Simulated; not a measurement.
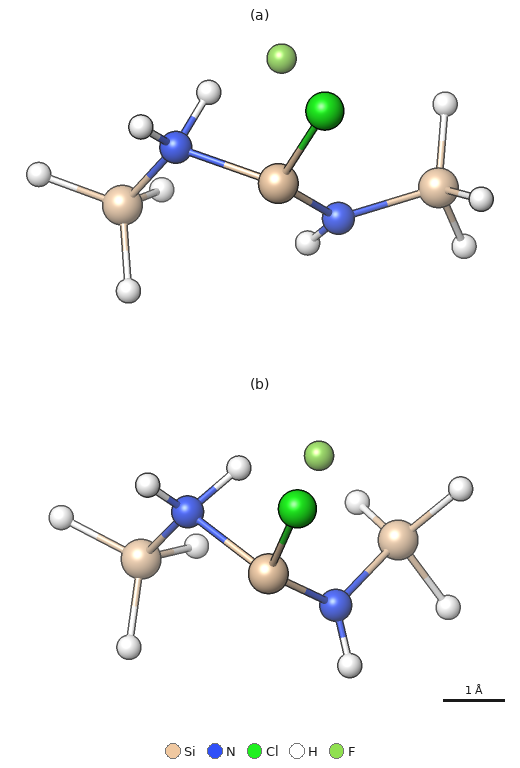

The structure of Si3N2H9ClF (multiplicity 2) before (top) and after (bottom) a constrained relaxation, at one scale.

Style: ball-and-stick. Shown from a free direction.

The reaction that was planned forms Si1–F8, N2–H7 and breaks Si1–N2, H7–F8 (atoms numbered from 1 in input order).

The calculation used an electronic-structure code, UKS PBE0-D4/def2-SVP. Set-up: held fixed: the distance between atoms 1 (Si) and 8 (F), the distance between atoms 2 (N) and 7 (H), the distance between atoms 1 (Si) and 2 (N), the distance between atoms 7 (H) and 8 (F), counting from 1; force threshold 0.04 eV/Å; at most 150 steps.

### What changed between the two?

The largest move after the best rigid fit is that of an H atom, 1.80 Å. By element the largest moves are H 1.80 Å, Cl 0.87 Å, F 0.86 Å, Si 0.76 Å, N 0.50 Å. Some distances before and after: F–Si 3.352 → 2.161 Å, Cl–Si 2.013 → 2.073 Å, H–Si 1.465 → 1.519 Å, N–Si 1.749 → 1.795 Å. Bond angles that change, for instance: N–Si–H 104.0° → 118.1°, H–Si–H 112.7° → 103.3°, H–Si–H 111.3° → 102.0°. The energy falls by 85.9 kJ/mol in 16 geometry steps. Largest force component left free by the constraints: 1 eV/Å at the start, 0.034 eV/Å at the end. The run took about 70 s of wall time on a shared GPU.

Hardware used: one NVIDIA H100 GPU, with 5 threads of AMD EPYC 7R13. The host and GPU were shared with other jobs. The program was a development build.
